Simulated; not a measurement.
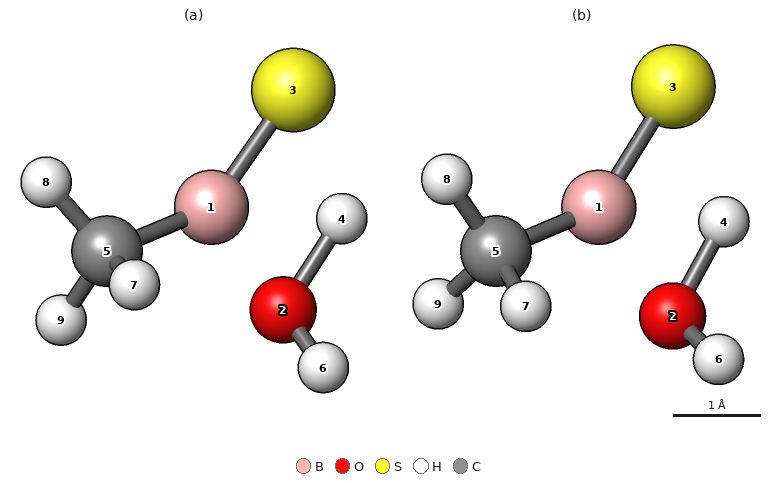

The structure of CH$_{5}$BOS before (left) and after (right) a constrained relaxation, at one scale.

The picture is a ball-and-stick view, seen at a tilt.

The reaction that was planned forms O2–H4 and breaks B1–O2, S3–H4 (atoms numbered from 1 in input order).

All numbers below come from RKS PBE0-D4/def2-SVP. Settings: held fixed: the distance between atoms 2 (O) and 4 (H), the distance between atoms 1 (B) and 2 (O), the distance between atoms 3 (S) and 4 (H), counting from 1; force threshold 0.08 eV/Å; at most 120 steps.

What changed between the two?

The atom that moves furthest after the best rigid fit is H7 (0.30 Å). Largest moves by element: H 0.30 Å, S 0.19 Å, O 0.11 Å, B 0.04 Å, C 0.03 Å. Some distances before and after: O2–S3 2.630 → 2.692 Å, B1–S3 1.700 → 1.719 Å, C5–H7 1.091 → 1.103 Å, B1–C5 1.558 → 1.549 Å. Among the angles between lasting bonds that change: H4–O2–H6 113.9° → 109.0°. Among other motions, groups turn about B1–C5 by about 25°. The optimiser took 7 steps. The run took about 21 core-seconds on a shared host.
